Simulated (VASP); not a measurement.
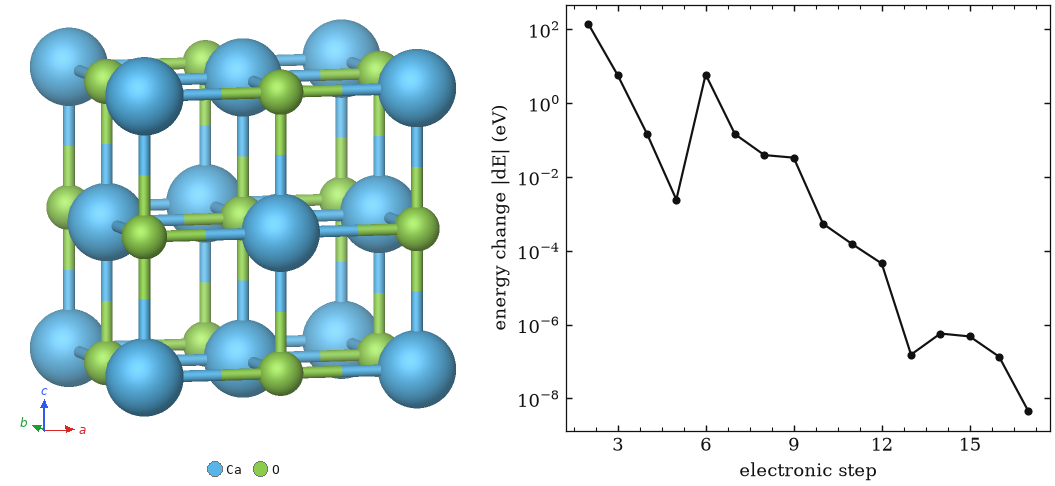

Beside the plot: the structure in its conventional cell.

The plot shows the electronic steps of a calculation: energy change |dE|.

CaO (2 atoms in the cell), run with VASP.

INCAR
```
ENCUT = 520.000000
SIGMA = 0.010000
EDIFF = 1.00e-07
ALGO = Normal
METAGGA = R2SCAN
PREC = Accurate
IBRION = -1
ISIF = 2
ISMEAR = 0
NBANDS = 15
NELM = 120
NSW = 0
LASPH = .TRUE.
LCHARG = .FALSE.
LWAVE = .FALSE.
LREAL = .FALSE.
```

KPOINTS
```
KPOINTS created by Atomic Simulation Environment
0
Monkhorst-Pack
10 10 10
0 0 0
```

POSCAR
```
Ca O
 1.0000000000000000
     0.0000000000000000    2.4455011158000000    2.4455011158000000
     2.4455011158000000    0.0000000000000000    2.4455011158000000
     2.4455011158000000    2.4455011158000000    0.0000000000000000
 Ca  O
   1   1
Cartesian
  0.0000000000000000  0.0000000000000000  0.0000000000000000
  2.4455011158000000  2.4455011158000000  2.4455011158000000
```

> How did this run end?

The run converged; it took 17 steps. The energy change falls unevenly and jumps up by a factor of two or more twice on the way down, most sharply at step 6 (by about 3 orders of magnitude). The jump at step 6 comes where the charge density, held fixed for the first 5 steps, starts to be updated.

> Read the energy change at the first and at the last step drawn.

It starts near 100 and ends near 5 × 10⁻⁹ eV.

Time and hardware: the VASP run behind this (2 atoms in its input) took 2.6 min on one MPI rank of Intel Xeon Platinum 8488C. The command was `mpirun -np 1 vasp_std`. The host was shared with other jobs.
